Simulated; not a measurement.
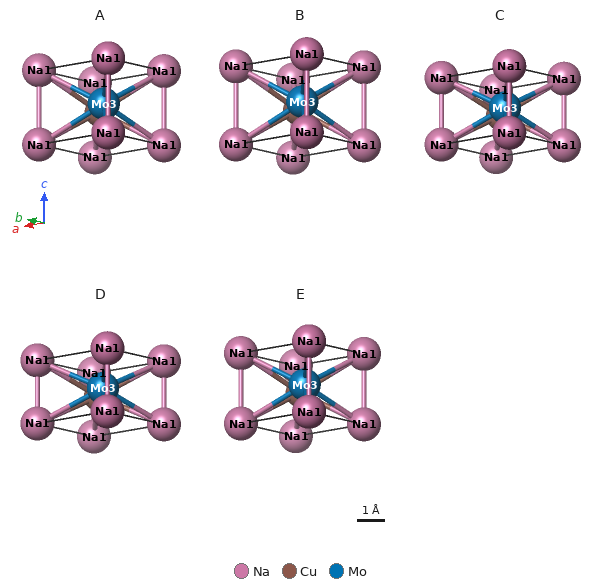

5 geometries from one relaxation of crystalline NaCuMo (a generated structure, set up in P-6m2) (coarse preliminary run), in shuffled order. A ball-and-stick model of the cell of the calculation, seen from a free direction.

These are results of an electronic-structure code, DFT PBE, scalar-relativistic, plane waves, PAW, not measurements. Settings: plane-wave cutoff 420 eV; k-point mesh 6 × 6 × 6; occupations gaussian; smearing width 0.1 eV; no spin polarisation; cell and atoms relaxed; force threshold 0.04 eV/Å; at most 70 steps.

### Order the frames from highest to lowest energy.

B, A, E, C, D. They are steps 0, 1, 2, 3, 7, at +326 meV per atom, +171 meV per atom, +73.2 meV per atom, +25.7 meV per atom relative to the last. Over 6 accepted moves (7 points after the start) the energy falls by 326 meV per atom. All forces vanish by symmetry, so only the cell relaxes. Pressure: −12.14 GPa at the start and 0.19 GPa at the end. At 1 point the geometry stayed and the basis and grid were re-selected for the new cell (energy shift of 0.8 meV per atom at most each time). The atoms keep their places relative to the cell (all moves are under 0.005 Å). The drawn cell changes as follows: a = b 4.921 → 4.867 Å (−1.1 %), c 3.016 → 2.439 Å (−19.1 %); the volume changes by −20.9 %. Near-neighbour distances that change, for instance: Na–Na 3.016 → 2.439 Å, Mo–Mo 3.016 → 2.439 Å, Cu–Cu 3.016 → 2.439 Å, Mo–Na 3.216 → 3.063 Å. The space group stays P-6m2 (No. 187). The run took 80 s on 1 thread of Arm Neoverse N1 (shared host), peak memory 0.38 GiB.
